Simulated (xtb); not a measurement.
**Energy and gradient calculation, with input and output: C$_{2}$H$_{3}$CuFN**

The run: energy and gradient calculation of C$_{2}$H$_{3}$CuFN, SMILES CC#[N+][Cu-][F]. Method and program: GFN0-xTB (xtb 6.7.1).

The geometry comes from this level: GFN2-xTB.

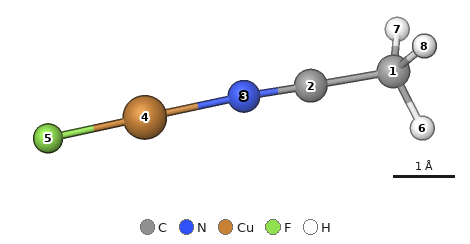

Figure 1. The input geometry (ball-and-stick view, seen at a tilt; atoms are numbered from 1 in the order of the input). Sticks mark near contacts. Bond lengths as drawn: Cu–F 1.67 Å, Cu–N 1.71 Å, C–C 1.43 Å, C–H 1.09 Å and C–N 1.15 Å.

Summary

```json
{"quantity": "outcome", "value": "converged"}
{"quantity": "electrons treated", "value": "34"}
{"quantity": "total energy", "value": "−17.310124 hartree"}
{"quantity": "dispersion energy", "value": "−0.001674 hartree"}
{"quantity": "basis functions", "value": "32"}
{"quantity": "largest force", "value": "1.558 eV/Å"}
{"quantity": "HOMO", "value": "−10.49 eV"}
{"quantity": "LUMO", "value": "−6.59 eV"}
{"quantity": "dipole moment", "value": "12.66 D"}
{"quantity": "hardware", "value": "1 thread of Intel Xeon @ 2.50GHz (Skylake/Cascade Lake), 192 GiB of memory available, shared host"}
{"quantity": "peak memory", "value": "0.07 GiB"}
```

Input file (mol.xyz)
```
8

C      0.60653000    -1.16280000     0.99240000
C      0.09767000    -0.15645000     0.11951000
N     -0.29991000     0.65615000    -0.59776000
Cu    -0.97558000     1.87157000    -1.59690000
F     -1.64266000     3.05928000    -2.56856000
H      0.19523000    -1.02589000     1.99250000
H      0.32494000    -2.14809000     0.62014000
H      1.69378000    -1.09377000     1.03867000
```

Launch command:
```bash
xtb mol.xyz --json --grad --gfn 0 --parallel 1 | tee xtb.out
```

Log
```
* xtb version 6.7.1
   ID    Z sym.   atoms
    1    6 C      1, 2
    2    7 N      3
    3   29 Cu     4
    4    9 F      5
    5    1 H      6-8

           -------------------------------------------------
          |                Calculation Setup                |
           -------------------------------------------------

          program call               : xtb mol.xyz --json --grad --gfn 0 --parallel 1
          coordinate file            : mol.xyz
          omp threads                :                     1

           -------------------------------------------------
          |                 G F N 0 - x T B                 |
           -------------------------------------------------

      * Hamiltonian:
        H0-scaling (s, p, d)           2.000000    2.486800    2.270000
        zeta-weighting                 1.000000
      * Dispersion:
        s8                             2.850000
        a1                             0.800000
        a2                             4.600000
        s9                             0.000000
      * Repulsion:
        kExp                           1.500000
        rExp                           1.000000
      * Coulomb:
        alpha                          0.000000
        third order                    atomic
        anisotropic                    false
      * Polar bond correction:
        rad-shift                      0.053700
        strength                      -0.012900
        en-exp                         3.484700
        en-scale                       0.509700

          ...................................................
          :                      SETUP                      :
          :.................................................:
          :  # basis functions                  32          :
          :  # atomic orbitals                  31          :
          :  # shells                           17          :
          :  # electrons                        34          :
          :  electronic temp.          300.0000000     K    :
          :  accuracy                    1.0000000          :
          :  -> integral cutoff          0.2500000E+02      :
          :  -> integral neglect         0.1000000E-07      :
          ...................................................
  Checking positiv definite overlap ...  done.

         #    Occupation            Energy/Eh            Energy/eV
      -------------------------------------------------------------
         1        2.0000           -0.8089298             -22.0121
       ...           ...                  ...                  ...
        11        2.0000           -0.4500230             -12.2457
        12        2.0000           -0.4500217             -12.2457
        13        2.0000           -0.4150771             -11.2948
        14        2.0000           -0.4150771             -11.2948
        15        2.0000           -0.3995135             -10.8713
        16        2.0000           -0.3995107             -10.8712
        17        2.0000           -0.3856676             -10.4946 (HOMO)
        18                         -0.2422512              -6.5920 (LUMO)
        19                         -0.2421607              -6.5895
        20                         -0.1503286              -4.0906
        21                         -0.0895143              -2.4358
        22                         -0.0895066              -2.4356
       ...                                ...                  ...
        31                          1.0518200              28.6215
      -------------------------------------------------------------
                  HL-Gap            0.1434164 Eh            3.9026 eV
             Fermi-level            0.0000000 Eh            0.0000 eV

 EHT (total)                   0 d,  0 h,  0 min,  0.002 sec
 EHT setup                      ...        0 min,  0.000 sec (  2.964%)
 Coordination number            ...        0 min,  0.000 sec (  1.462%)
 EEQ model density              ...        0 min,  0.000 sec (  1.595%)
 D4 Dispersion                  ...        0 min,  0.000 sec (  5.686%)
 Integral evaluation            ...        0 min,  0.001 sec ( 29.833%)
 Cholesky factorization         ...        0 min,  0.000 sec (  1.113%)
 Zeroth order Hamiltonian       ...        0 min,  0.000 sec ( 12.894%)
 Gradient calculation           ...        0 min,  0.001 sec ( 40.353%)

         :::::::::::::::::::::::::::::::::::::::::::::::::::::
         ::                     SUMMARY                     ::
         :::::::::::::::::::::::::::::::::::::::::::::::::::::
         :: total energy             -17.310123845175 Eh    ::
         :: gradient norm              0.040960604133 Eh/a0 ::
         :: HOMO-LUMO gap              3.902558926501 eV    ::
         ::.................................................::
         :: H0 energy                -17.373221987834 Eh    ::
         :: repulsion energy           0.190587910962 Eh    ::
         :: electrostat energy        -0.116884944145 Eh    ::
         :: -> Gsolv                   0.000000000000 Eh    ::
         ::    -> Gsasa                0.000000000000 Eh    ::
         ::    -> Gshift               0.000000000000 Eh    ::
         :: dispersion energy         -0.001674479570 Eh    ::
         :: short-range corr.         -0.008930344588 Eh    ::
         :: add. restraining           0.000000000000 Eh    ::
         :: total charge              -0.000000000000 e     ::
         :::::::::::::::::::::::::::::::::::::::::::::::::::::

           -------------------------------------------------
          |                Property Printout                |
           -------------------------------------------------

    * Orbital Energies and Occupations

         #    Occupation            Energy/Eh            Energy/eV
      -------------------------------------------------------------
         1        2.0000           -0.8089298             -22.0121
       ...           ...                  ...                  ...
         5        2.0000           -0.5413659             -14.7313
         6        2.0000           -0.5413656             -14.7313
         7        2.0000           -0.5148016             -14.0085
         8        2.0000           -0.4931080             -13.4182
         9        2.0000           -0.4930779             -13.4173
        10        2.0000           -0.4519573             -12.2984
        11        2.0000           -0.4500230             -12.2457
        12        2.0000           -0.4500217             -12.2457
        13        2.0000           -0.4150771             -11.2948
        14        2.0000           -0.4150771             -11.2948
        15        2.0000           -0.3995135             -10.8713
        16        2.0000           -0.3995107             -10.8712
        17        2.0000           -0.3856676             -10.4946 (HOMO)
        18                         -0.2422512              -6.5920 (LUMO)
        19                         -0.2421607              -6.5895
        20                         -0.1503286              -4.0906
        21                         -0.0895143              -2.4358
        22                         -0.0895066              -2.4356
        23                         -0.0653794              -1.7791
        24                         -0.0651634              -1.7732
        25                          0.0013808               0.0376
        26                          0.1373564               3.7377
        27                          0.2697005               7.3389
        28                          0.2702476               7.3538
       ...                                ...                  ...
        31                          1.0518200              28.6215
      -------------------------------------------------------------
                  HL-Gap            0.1434164 Eh            3.9026 eV
             Fermi-level            0.0000000 Eh            0.0000 eV

     #   Z          covCN         q      C6AA      α(0)
     1   6 C        3.753    -0.434    33.745     8.383
     2   6 C        1.899     0.424    22.472     7.647
     3   7 N        1.730    -0.738    42.659     9.698
     4  29 Cu       1.530     0.473   162.186    28.415
     5   9 F        0.702    -0.229    11.598     3.924
     6   1 H        0.925     0.167     1.281     1.770
     7   1 H        0.924     0.168     1.278     1.768
     8   1 H        0.924     0.168     1.275     1.766

 Mol. C6AA /au·bohr⁶  :       1297.748719
 Mol. C8AA /au·bohr⁸  :      50562.539186
 Mol. α(0) /au        :         63.370157

Wiberg/Mayer (AO) data.
largest (>0.10) Wiberg bond orders for each atom

 ---------------------------------------------------------------------------
     #   Z sym  total        # sym  WBO       # sym  WBO       # sym  WBO
 ---------------------------------------------------------------------------
     1   6 C    3.970 --     2 C    1.061     6 H    0.952     7 H    0.952
                             8 H    0.952
     2   6 C    3.847 --     3 N    2.589     1 C    1.061     4 Cu   0.160
     3   7 N    3.429 --     2 C    2.589     4 Cu   0.725
     4  29 Cu   1.618 --     3 N    0.725     5 F    0.704     2 C    0.160
     5   9 F    0.723 --     4 Cu   0.704
     6   1 H    0.985 --     1 C    0.952
     7   1 H    0.985 --     1 C    0.952
     8   1 H    0.985 --     1 C    0.952
 ---------------------------------------------------------------------------

Topologies differ in total number of bonds
Writing topology from bond orders to xtbtopo.mol

 dipole moment from electron density (au)
     X       Y       Z
   1.8763  -3.5257   2.9758  total (Debye):   12.659

           -------------------------------------------------
          | TOTAL ENERGY              -17.310123845175 Eh   |
          | GRADIENT NORM               0.040960604133 Eh/α |
          | HOMO-LUMO GAP               3.902558926501 eV   |
           -------------------------------------------------

------------------------------------------------------------------------
------------------------------------------------------------------------
 total:
 *  cpu-time:     0 d,  0 h,  0 min,  0.013 sec
 * ratio c/w:     1.000 speedup
 SCF:
 *  cpu-time:     0 d,  0 h,  0 min,  0.002 sec
 * ratio c/w:     0.999 speedup
```

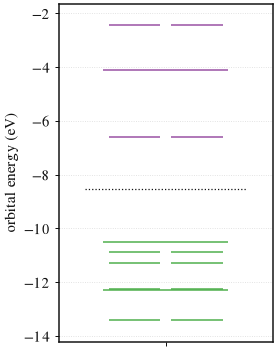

Figure 2. Orbital energies near the frontier; the dotted line parts filled from empty levels, and levels within 0.02 eV of each other stand side by side. Highest filled −10.49 eV, lowest empty −6.59 eV, 3.90 eV apart.
